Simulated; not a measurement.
## Molecular dynamics of SnNH4F (part 1 of 3)

The run: molecular dynamics of SnNH4F. Method and program: RKS r2SCAN/def2-mTZVP.

It belongs to a series of runs on one base structure; here: dynamics from the highest image of the converged band. Figures and captions count atoms from 1; the log counts them from 0 in places.

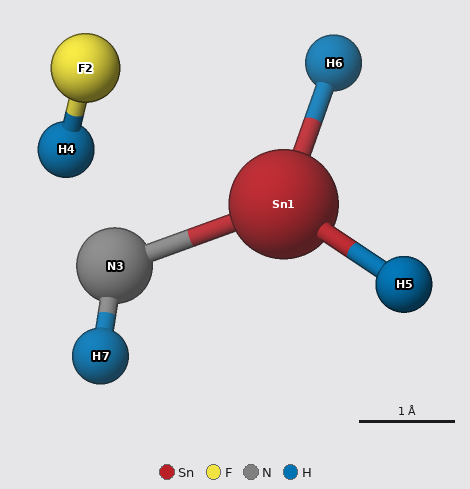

The input geometry (ball-and-stick view, seen on its broad side; atoms are numbered from 1 in the order of the input). Sticks mark near contacts. Bond lengths as drawn: F–H 1.03 Å, H–N 1.02 Å, H–Sn 1.70 to 1.73 Å and N–Sn 1.94 Å.

Input
```yaml
crystal:
  periodic: [false, false, false]
  atoms:
    - { symbol: Sn, position_ang: [-0.892358, -0.108594, -0.148009] }
    - { symbol: F, position_ang: [1.118378, 0.089505, 1.607777] }
    - { symbol: "N", position_ang: [0.919752, -0.172129, -0.831798] }
    - { symbol: H, position_ang: [1.36614, -0.009063, 0.617989] }
    - { symbol: H, position_ang: [-2.155263, 0.973586, -0.611346] }
    - { symbol: H, position_ang: [-1.444281, -1.32675, 0.899371] }
    - { symbol: H, position_ang: [1.087533, 0.553444, -1.534083] }
basis:
  gaussian: { orbitals: def2-mTZVP }
hamiltonian:
  xc: r2scan
md:
  timestep: 0.5
  n_steps: 200
  ensemble: nve
  temperature: 100.0
  initial_velocities: maxwell_boltzmann
  seed: 11273
```

Run on 2 threads of Arm Neoverse V2, 24 GiB of memory available, shared host.

Command:
```bash
dft run input.yaml --threads 2 --pin off --max-ram 3072MiB --backend cpu --events-out ev --progress --plain --runs-dir out
```

What the program printed
```
Engine: dft, aarch64-unknown-linux-gnu
Functional definition: r2SCAN
  parameter k0 = 0.174
  parameter k1 = 0.065
  parameter a1 = 4.9479
  exchange = r2scan_x(k0 = k0, k1 = k1, a1 = a1)
  correlation = r2scan_c
834 factors; their error is unknown
mean field evaluation 1: about -10089.9696 eV, gradient 8.1e1 eV
mean field evaluation 2: about -9963.6849 eV, gradient 1.8e2 eV
mean field evaluation 4: about -10099.0057 eV, gradient 4.3e1 eV
mean field evaluation 8: about -10103.2485 eV, gradient 9.4e-2 eV
mean field evaluation 16: about -10103.2382 eV, gradient 5.5e-5 eV
mean field -10103.23818915 eV, -371.2871552306 hartree, gradient 5.5e-5 eV, S^2 0.000000; 0 other end points of the search recorded, 0 dependent functions left out
the calculation of the forces begins
reference -10103.23820319 eV, -371.2871557465 hartree; 21, 21 occupied and 65, 65 virtual orbitals, 834 factors
md step     0: t =     0.00 fs  T =   100.0 K  F+E_penalty+E_count = -10103.23818915 eV  E_kin = 0.064630 eV  conserved = -10103.17355915 eV  (27 SCF iters)
these checks for a lower state are left out or cut short: starts, cluster_reference, orbital_swaps, neighbouring_geometries, increment
834 factors; their error is unknown
mean field -10103.23710146 eV, -371.2871152584 hartree, gradient 2.6e-5 eV, S^2 0.000000; 0 other end points of the search recorded, 0 dependent functions left out
the calculation of the forces begins
reference -10103.23711550 eV, -371.2871157745 hartree; 21, 21 occupied and 65, 65 virtual orbitals, 834 factors
md step     1: t =     0.50 fs  T =    98.3 K  F+E_penalty+E_count = -10103.23710146 eV  E_kin = 0.063546 eV  conserved = -10103.17355529 eV  (31 SCF iters)
[... from here on the SCF iterations and repeated set-up lines of each step are left out, up to the last step ...]
md step     2: t =     1.00 fs  T =    93.6 K  F+E_penalty+E_count = -10103.23399716 eV  E_kin = 0.060464 eV  conserved = -10103.17353335 eV  (31 SCF iters)
md step     3: t =     1.50 fs  T =    86.3 K  F+E_penalty+E_count = -10103.22924300 eV  E_kin = 0.055747 eV  conserved = -10103.17349557 eV  (31 SCF iters)
md step     4: t =     2.00 fs  T =    77.4 K  F+E_penalty+E_count = -10103.22345274 eV  E_kin = 0.050006 eV  conserved = -10103.17344716 eV  (31 SCF iters)
md step     5: t =     2.50 fs  T =    68.1 K  F+E_penalty+E_count = -10103.21740327 eV  E_kin = 0.044008 eV  conserved = -10103.17339569 eV  (32 SCF iters)
md step     6: t =     3.00 fs  T =    59.7 K  F+E_penalty+E_count = -10103.21191488 eV  E_kin = 0.038565 eV  conserved = -10103.17334976 eV  (32 SCF iters)
md step     7: t =     3.50 fs  T =    53.2 K  F+E_penalty+E_count = -10103.20771598 eV  E_kin = 0.034399 eV  conserved = -10103.17331741 eV  (32 SCF iters)
md step     8: t =     4.00 fs  T =    49.5 K  F+E_penalty+E_count = -10103.20531832 eV  E_kin = 0.032014 eV  conserved = -10103.17330424 eV  (32 SCF iters)
md step     9: t =     4.50 fs  T =    48.9 K  F+E_penalty+E_count = -10103.20492984 eV  E_kin = 0.031618 eV  conserved = -10103.17331233 eV  (33 SCF iters)
md step    10: t =     5.00 fs  T =    51.2 K  F+E_penalty+E_count = -10103.20642346 eV  E_kin = 0.033084 eV  conserved = -10103.17333963 eV  (32 SCF iters)
md step    11: t =     5.50 fs  T =    55.7 K  F+E_penalty+E_count = -10103.20936897 eV  E_kin = 0.035988 eV  conserved = -10103.17338067 eV  (32 SCF iters)
md step    12: t =     6.00 fs  T =    61.4 K  F+E_penalty+E_count = -10103.21311847 eV  E_kin = 0.039691 eV  conserved = -10103.17342766 eV  (32 SCF iters)
md step    13: t =     6.50 fs  T =    67.2 K  F+E_penalty+E_count = -10103.21692668 eV  E_kin = 0.043454 eV  conserved = -10103.17347241 eV  (31 SCF iters)
md step    14: t =     7.00 fs  T =    72.1 K  F+E_penalty+E_count = -10103.22008006 eV  E_kin = 0.046572 eV  conserved = -10103.17350766 eV  (31 SCF iters)
md step    15: t =     7.50 fs  T =    75.0 K  F+E_penalty+E_count = -10103.22201198 eV  E_kin = 0.048484 eV  conserved = -10103.17352816 eV  (31 SCF iters)
md step    16: t =     8.00 fs  T =    75.6 K  F+E_penalty+E_count = -10103.22238580 eV  E_kin = 0.048854 eV  conserved = -10103.17353155 eV  (31 SCF iters)
md step    17: t =     8.50 fs  T =    73.7 K  F+E_penalty+E_count = -10103.22113400 eV  E_kin = 0.047616 eV  conserved = -10103.17351831 eV  (30 SCF iters)
md step    18: t =     9.00 fs  T =    69.6 K  F+E_penalty+E_count = -10103.21845047 eV  E_kin = 0.044959 eV  conserved = -10103.17349190 eV  (31 SCF iters)
md step    19: t =     9.50 fs  T =    63.9 K  F+E_penalty+E_count = -10103.21473797 eV  E_kin = 0.041280 eV  conserved = -10103.17345777 eV  (31 SCF iters)
md step    20: t =    10.00 fs  T =    57.4 K  F+E_penalty+E_count = -10103.21052392 eV  E_kin = 0.037102 eV  conserved = -10103.17342217 eV  (32 SCF iters)
md step    21: t =    10.50 fs  T =    51.0 K  F+E_penalty+E_count = -10103.20636312 eV  E_kin = 0.032972 eV  conserved = -10103.17339071 eV  (32 SCF iters)
md step    22: t =    11.00 fs  T =    45.5 K  F+E_penalty+E_count = -10103.20274957 eV  E_kin = 0.029382 eV  conserved = -10103.17336722 eV  (32 SCF iters)
md step    23: t =    11.50 fs  T =    41.3 K  F+E_penalty+E_count = -10103.20005475 eV  E_kin = 0.026701 eV  conserved = -10103.17335335 eV  (32 SCF iters)
md step    24: t =    12.00 fs  T =    38.9 K  F+E_penalty+E_count = -10103.19849968 eV  E_kin = 0.025151 eV  conserved = -10103.17334873 eV  (32 SCF iters)
md step    25: t =    12.50 fs  T =    38.4 K  F+E_penalty+E_count = -10103.19815699 eV  E_kin = 0.024805 eV  conserved = -10103.17335225 eV  (32 SCF iters)
md step    26: t =    13.00 fs  T =    39.6 K  F+E_penalty+E_count = -10103.19896965 eV  E_kin = 0.025607 eV  conserved = -10103.17336220 eV  (31 SCF iters)
md step    27: t =    13.50 fs  T =    42.4 K  F+E_penalty+E_count = -10103.20077625 eV  E_kin = 0.027399 eV  conserved = -10103.17337723 eV  (31 SCF iters)
md step    28: t =    14.00 fs  T =    46.3 K  F+E_penalty+E_count = -10103.20333339 eV  E_kin = 0.029937 eV  conserved = -10103.17339623 eV  (32 SCF iters)
md step    29: t =    14.50 fs  T =    50.9 K  F+E_penalty+E_count = -10103.20633479 eV  E_kin = 0.032917 eV  conserved = -10103.17341829 eV  (32 SCF iters)
md step    30: t =    15.00 fs  T =    55.7 K  F+E_penalty+E_count = -10103.20942913 eV  E_kin = 0.035987 eV  conserved = -10103.17344211 eV  (32 SCF iters)
md step    31: t =    15.50 fs  T =    60.0 K  F+E_penalty+E_count = -10103.21224182 eV  E_kin = 0.038776 eV  conserved = -10103.17346593 eV  (31 SCF iters)
md step    32: t =    16.00 fs  T =    63.3 K  F+E_penalty+E_count = -10103.21440365 eV  E_kin = 0.040916 eV  conserved = -10103.17348742 eV  (31 SCF iters)
md step    33: t =    16.50 fs  T =    65.1 K  F+E_penalty+E_count = -10103.21558747 eV  E_kin = 0.042084 eV  conserved = -10103.17350382 eV  (32 SCF iters)
md step    34: t =    17.00 fs  T =    65.0 K  F+E_penalty+E_count = -10103.21555134 eV  E_kin = 0.042039 eV  conserved = -10103.17351219 eV  (32 SCF iters)
md step    35: t =    17.50 fs  T =    62.9 K  F+E_penalty+E_count = -10103.21418297 eV  E_kin = 0.040673 eV  conserved = -10103.17351002 eV  (31 SCF iters)
md step    36: t =    18.00 fs  T =    58.9 K  F+E_penalty+E_count = -10103.21153683 eV  E_kin = 0.038041 eV  conserved = -10103.17349598 eV  (30 SCF iters)
md step    37: t =    18.50 fs  T =    53.2 K  F+E_penalty+E_count = -10103.20785274 eV  E_kin = 0.034382 eV  conserved = -10103.17347063 eV  (31 SCF iters)
md step    38: t =    19.00 fs  T =    46.6 K  F+E_penalty+E_count = -10103.20354504 eV  E_kin = 0.030108 eV  conserved = -10103.17343684 eV  (32 SCF iters)
md step    39: t =    19.50 fs  T =    39.9 K  F+E_penalty+E_count = -10103.19915606 eV  E_kin = 0.025756 eV  conserved = -10103.17339980 eV  (32 SCF iters)
md step    40: t =    20.00 fs  T =    33.9 K  F+E_penalty+E_count = -10103.19527590 eV  E_kin = 0.021910 eV  conserved = -10103.17336588 eV  (32 SCF iters)
md step    41: t =    20.50 fs  T =    29.6 K  F+E_penalty+E_count = -10103.19244303 eV  E_kin = 0.019102 eV  conserved = -10103.17334135 eV  (32 SCF iters)
md step    42: t =    21.00 fs  T =    27.4 K  F+E_penalty+E_count = -10103.19104750 eV  E_kin = 0.017717 eV  conserved = -10103.17333072 eV  (32 SCF iters)
md step    43: t =    21.50 fs  T =    27.7 K  F+E_penalty+E_count = -10103.19126116 eV  E_kin = 0.017926 eV  conserved = -10103.17333557 eV  (32 SCF iters)
md step    44: t =    22.00 fs  T =    30.4 K  F+E_penalty+E_count = -10103.19301234 eV  E_kin = 0.019658 eV  conserved = -10103.17335436 eV  (32 SCF iters)
md step    45: t =    22.50 fs  T =    35.0 K  F+E_penalty+E_count = -10103.19600884 eV  E_kin = 0.022626 eV  conserved = -10103.17338297 eV  (31 SCF iters)
md step    46: t =    23.00 fs  T =    40.8 K  F+E_penalty+E_count = -10103.19979976 eV  E_kin = 0.026384 eV  conserved = -10103.17341606 eV  (32 SCF iters)
md step    47: t =    23.50 fs  T =    47.1 K  F+E_penalty+E_count = -10103.20385695 eV  E_kin = 0.030408 eV  conserved = -10103.17344853 eV  (32 SCF iters)
md step    48: t =    24.00 fs  T =    52.9 K  F+E_penalty+E_count = -10103.20765601 eV  E_kin = 0.034180 eV  conserved = -10103.17347619 eV  (31 SCF iters)
md step    49: t =    24.50 fs  T =    57.6 K  F+E_penalty+E_count = -10103.21074365 eV  E_kin = 0.037247 eV  conserved = -10103.17349617 eV  (31 SCF iters)
md step    50: t =    25.00 fs  T =    60.8 K  F+E_penalty+E_count = -10103.21278526 eV  E_kin = 0.039278 eV  conserved = -10103.17350687 eV  (31 SCF iters)
md step    51: t =    25.50 fs  T =    62.0 K  F+E_penalty+E_count = -10103.21359294 eV  E_kin = 0.040085 eV  conserved = -10103.17350773 eV  (31 SCF iters)
md step    52: t =    26.00 fs  T =    61.3 K  F+E_penalty+E_count = -10103.21313651 eV  E_kin = 0.039637 eV  conserved = -10103.17349909 eV  (31 SCF iters)
md step    53: t =    26.50 fs  T =    58.9 K  F+E_penalty+E_count = -10103.21153958 eV  E_kin = 0.038057 eV  conserved = -10103.17348211 eV  (31 SCF iters)
md step    54: t =    27.00 fs  T =    55.1 K  F+E_penalty+E_count = -10103.20906214 eV  E_kin = 0.035604 eV  conserved = -10103.17345861 eV  (31 SCF iters)
md step    55: t =    27.50 fs  T =    50.5 K  F+E_penalty+E_count = -10103.20607150 eV  E_kin = 0.032641 eV  conserved = -10103.17343100 eV  (31 SCF iters)
md step    56: t =    28.00 fs  T =    45.8 K  F+E_penalty+E_count = -10103.20300381 eV  E_kin = 0.029602 eV  conserved = -10103.17340207 eV  (31 SCF iters)
md step    57: t =    28.50 fs  T =    41.7 K  F+E_penalty+E_count = -10103.20031877 eV  E_kin = 0.026944 eV  conserved = -10103.17337483 eV  (32 SCF iters)
md step    58: t =    29.00 fs  T =    38.8 K  F+E_penalty+E_count = -10103.19845021 eV  E_kin = 0.025098 eV  conserved = -10103.17335234 eV  (31 SCF iters)
md step    59: t =    29.50 fs  T =    37.8 K  F+E_penalty+E_count = -10103.19775548 eV  E_kin = 0.024418 eV  conserved = -10103.17333774 eV  (32 SCF iters)
md step    60: t =    30.00 fs  T =    38.9 K  F+E_penalty+E_count = -10103.19846625 eV  E_kin = 0.025133 eV  conserved = -10103.17333359 eV  (32 SCF iters)
md step    61: t =    30.50 fs  T =    42.2 K  F+E_penalty+E_count = -10103.20064684 eV  E_kin = 0.027305 eV  conserved = -10103.17334172 eV  (32 SCF iters)
md step    62: t =    31.00 fs  T =    47.7 K  F+E_penalty+E_count = -10103.20416592 eV  E_kin = 0.030803 eV  conserved = -10103.17336273 eV  (31 SCF iters)
md step    63: t =    31.50 fs  T =    54.6 K  F+E_penalty+E_count = -10103.20868934 eV  E_kin = 0.035294 eV  conserved = -10103.17339523 eV  (31 SCF iters)
md step    64: t =    32.00 fs  T =    62.3 K  F+E_penalty+E_count = -10103.21370236 eV  E_kin = 0.040266 eV  conserved = -10103.17343597 eV  (31 SCF iters)
md step    65: t =    32.50 fs  T =    69.8 K  F+E_penalty+E_count = -10103.21856465 eV  E_kin = 0.045085 eV  conserved = -10103.17347948 eV  (31 SCF iters)
md step    66: t =    33.00 fs  T =    75.9 K  F+E_penalty+E_count = -10103.22259840 eV  E_kin = 0.049080 eV  conserved = -10103.17351869 eV  (31 SCF iters)
md step    67: t =    33.50 fs  T =    79.9 K  F+E_penalty+E_count = -10103.22520076 eV  E_kin = 0.051655 eV  conserved = -10103.17354598 eV  (31 SCF iters)
md step    68: t =    34.00 fs  T =    81.1 K  F+E_penalty+E_count = -10103.22596261 eV  E_kin = 0.052408 eV  conserved = -10103.17355488 eV  (31 SCF iters)
md step    69: t =    34.50 fs  T =    79.3 K  F+E_penalty+E_count = -10103.22476738 eV  E_kin = 0.051226 eV  conserved = -10103.17354179 eV  (31 SCF iters)
md step    70: t =    35.00 fs  T =    74.8 K  F+E_penalty+E_count = -10103.22184165 eV  E_kin = 0.048333 eV  conserved = -10103.17350824 eV  (31 SCF iters)
md step    71: t =    35.50 fs  T =    68.5 K  F+E_penalty+E_count = -10103.21773188 eV  E_kin = 0.044272 eV  conserved = -10103.17346028 eV  (30 SCF iters)
md step    72: t =    36.00 fs  T =    61.6 K  F+E_penalty+E_count = -10103.21320514 eV  E_kin = 0.039797 eV  conserved = -10103.17340799 eV  (30 SCF iters)
md step    73: t =    36.50 fs  T =    55.3 K  F+E_penalty+E_count = -10103.20909102 eV  E_kin = 0.035728 eV  conserved = -10103.17336259 eV  (32 SCF iters)
md step    74: t =    37.00 fs  T =    50.7 K  F+E_penalty+E_count = -10103.20610700 eV  E_kin = 0.032774 eV  conserved = -10103.17333327 eV  (31 SCF iters)
md step    75: t =    37.50 fs  T =    48.6 K  F+E_penalty+E_count = -10103.20471650 eV  E_kin = 0.031392 eV  conserved = -10103.17332465 eV  (32 SCF iters)
md step    76: t =    38.00 fs  T =    49.1 K  F+E_penalty+E_count = -10103.20505724 eV  E_kin = 0.031721 eV  conserved = -10103.17333604 eV  (30 SCF iters)
md step    77: t =    38.50 fs  T =    52.0 K  F+E_penalty+E_count = -10103.20695144 eV  E_kin = 0.033589 eV  conserved = -10103.17336248 eV  (32 SCF iters)
md step    78: t =    39.00 fs  T =    56.6 K  F+E_penalty+E_count = -10103.20998236 eV  E_kin = 0.036586 eV  conserved = -10103.17339678 eV  (30 SCF iters)
md step    79: t =    39.50 fs  T =    62.2 K  F+E_penalty+E_count = -10103.21360615 eV  E_kin = 0.040174 eV  conserved = -10103.17343182 eV  (30 SCF iters)
md step    80: t =    40.00 fs  T =    67.8 K  F+E_penalty+E_count = -10103.21726466 eV  E_kin = 0.043803 eV  conserved = -10103.17346152 eV  (30 SCF iters)
md step    81: t =    40.50 fs  T =    72.7 K  F+E_penalty+E_count = -10103.22047718 eV  E_kin = 0.046995 eV  conserved = -10103.17348256 eV  (30 SCF iters)
md step    82: t =    41.00 fs  T =    76.4 K  F+E_penalty+E_count = -10103.22289594 eV  E_kin = 0.049402 eV  conserved = -10103.17349368 eV  (31 SCF iters)
md step    83: t =    41.50 fs  T =    78.7 K  F+E_penalty+E_count = -10103.22432707 eV  E_kin = 0.050832 eV  conserved = -10103.17349550 eV  (31 SCF iters)
md step    84: t =    42.00 fs  T =    79.3 K  F+E_penalty+E_count = -10103.22472255 eV  E_kin = 0.051233 eV  conserved = -10103.17348980 eV  (30 SCF iters)
md step    85: t =    42.50 fs  T =    78.4 K  F+E_penalty+E_count = -10103.22415367 eV  E_kin = 0.050675 eV  conserved = -10103.17347877 eV  (31 SCF iters)
md step    86: t =    43.00 fs  T =    76.3 K  F+E_penalty+E_count = -10103.22277693 eV  E_kin = 0.049312 eV  conserved = -10103.17346481 eV  (31 SCF iters)
md step    87: t =    43.50 fs  T =    73.3 K  F+E_penalty+E_count = -10103.22079987 eV  E_kin = 0.047350 eV  conserved = -10103.17344957 eV  (30 SCF iters)
md step    88: t =    44.00 fs  T =    69.7 K  F+E_penalty+E_count = -10103.21845448 eV  E_kin = 0.045020 eV  conserved = -10103.17343417 eV  (31 SCF iters)
md step    89: t =    44.50 fs  T =    65.9 K  F+E_penalty+E_count = -10103.21597971 eV  E_kin = 0.042561 eV  conserved = -10103.17341908 eV  (31 SCF iters)
md step    90: t =    45.00 fs  T =    62.2 K  F+E_penalty+E_count = -10103.21361340 eV  E_kin = 0.040209 eV  conserved = -10103.17340434 eV  (31 SCF iters)
md step    91: t =    45.50 fs  T =    59.1 K  F+E_penalty+E_count = -10103.21159050 eV  E_kin = 0.038201 eV  conserved = -10103.17338993 eV  (31 SCF iters)
md step    92: t =    46.00 fs  T =    56.9 K  F+E_penalty+E_count = -10103.21014159 eV  E_kin = 0.036765 eV  conserved = -10103.17337628 eV  (32 SCF iters)
md step    93: t =    46.50 fs  T =    55.9 K  F+E_penalty+E_count = -10103.20948387 eV  E_kin = 0.036119 eV  conserved = -10103.17336463 eV  (32 SCF iters)
md step    94: t =    47.00 fs  T =    56.4 K  F+E_penalty+E_count = -10103.20979863 eV  E_kin = 0.036441 eV  conserved = -10103.17335776 eV  (32 SCF iters)
md step    95: t =    47.50 fs  T =    58.5 K  F+E_penalty+E_count = -10103.21119134 eV  E_kin = 0.037833 eV  conserved = -10103.17335864 eV  (32 SCF iters)
md step    96: t =    48.00 fs  T =    62.3 K  F+E_penalty+E_count = -10103.21364420 eV  E_kin = 0.040274 eV  conserved = -10103.17337000 eV  (31 SCF iters)
md step    97: t =    48.50 fs  T =    67.4 K  F+E_penalty+E_count = -10103.21697547 eV  E_kin = 0.043583 eV  conserved = -10103.17339283 eV  (31 SCF iters)
md step    98: t =    49.00 fs  T =    73.3 K  F+E_penalty+E_count = -10103.22082613 eV  E_kin = 0.047401 eV  conserved = -10103.17342532 eV  (31 SCF iters)
md step    99: t =    49.50 fs  T =    79.3 K  F+E_penalty+E_count = -10103.22468913 eV  E_kin = 0.051226 eV  conserved = -10103.17346297 eV  (31 SCF iters)
md step   100: t =    50.00 fs  T =    84.3 K  F+E_penalty+E_count = -10103.22798184 eV  E_kin = 0.054483 eV  conserved = -10103.17349911 eV  (31 SCF iters)
md step   101: t =    50.50 fs  T =    87.6 K  F+E_penalty+E_count = -10103.23014963 eV  E_kin = 0.056623 eV  conserved = -10103.17352682 eV  (32 SCF iters)
md step   102: t =    51.00 fs  T =    88.6 K  F+E_penalty+E_count = -10103.23077564 eV  E_kin = 0.057236 eV  conserved = -10103.17353985 eV  (32 SCF iters)
md step   103: t =    51.50 fs  T =    86.9 K  F+E_penalty+E_count = -10103.22967409 eV  E_kin = 0.056139 eV  conserved = -10103.17353470 eV  (32 SCF iters)
md step   104: t =    52.00 fs  T =    82.7 K  F+E_penalty+E_count = -10103.22694461 eV  E_kin = 0.053434 eV  conserved = -10103.17351107 eV  (32 SCF iters)
md step   105: t =    52.50 fs  T =    76.6 K  F+E_penalty+E_count = -10103.22297623 eV  E_kin = 0.049504 eV  conserved = -10103.17347208 eV  (32 SCF iters)
md step   106: t =    53.00 fs  T =    69.6 K  F+E_penalty+E_count = -10103.21839694 eV  E_kin = 0.044973 eV  conserved = -10103.17342402 eV  (32 SCF iters)
```

Cost: the r2SCAN/def2-mTZVP dynamics run behind this (7 atoms in its input) took 6.1 min of wall time on 2 threads of Arm Neoverse V2. The machine was shared with other jobs. The program was a development build.
